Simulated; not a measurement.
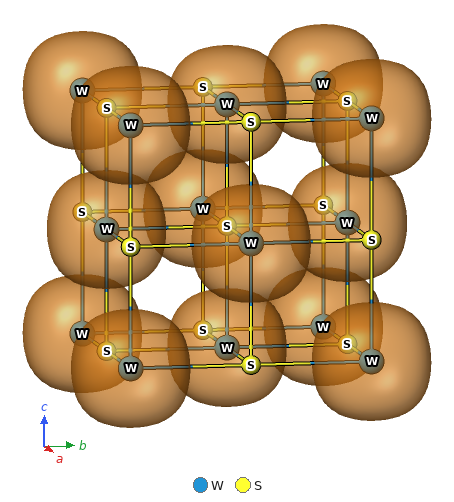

The picture shows: WS. Isosurface of the spin density at +0.1 e/Å³ (orange), seen slightly off an axis. Sticks mark near contacts.

Space group Fm-3m; started from the rock salt prototype, which need not be the ambient phase; Hubbard U of 6.2 eV on W d only; spin-polarised.

All numbers below come from DFT PBE+U, scalar-relativistic, plane waves, PAW.

The density is the valence pseudo-density of a PAW calculation; it isn't the true density close to the nuclei.

```
CELL_PARAMETERS angstrom
5.48396 0.00000 0.00000
0.00000 5.48396 0.00000
0.00000 0.00000 5.48396
ATOMIC_POSITIONS crystal
W 0.00000 0.00000 0.00000
W 0.50000 0.50000 0.00000
W 0.50000 0.00000 0.50000
W 0.00000 0.50000 0.50000
S 0.50000 0.00000 0.00000
S 0.00000 0.50000 0.00000
S 0.00000 0.00000 0.50000
S 0.50000 0.50000 0.50000
```

Where is the spin, and how is it ordered?

The largest spin moments sit on W: +3.0 μB (×4) in one cell of 8 atoms, with smaller moments on other sites: S (up to −0.14 μB): parallel main moments, as they must be, since the calculation's own cell holds one magnetic site. The cell of the calculation (2 atoms) carries 4.0 μB of net spin moment.

Cost: the PBE+U cell relaxation behind this (2 atoms in its input) needed 36 s of wall time on one thread of Arm Neoverse V2, with a peak memory of 0.47 GiB. The command was `dft run input.yaml --threads 1 --pin off --max-ram 2560MiB --backend cpu --events-out ev --progress --plain --runs-dir out`. The host was shared with other jobs. The program was a development build.
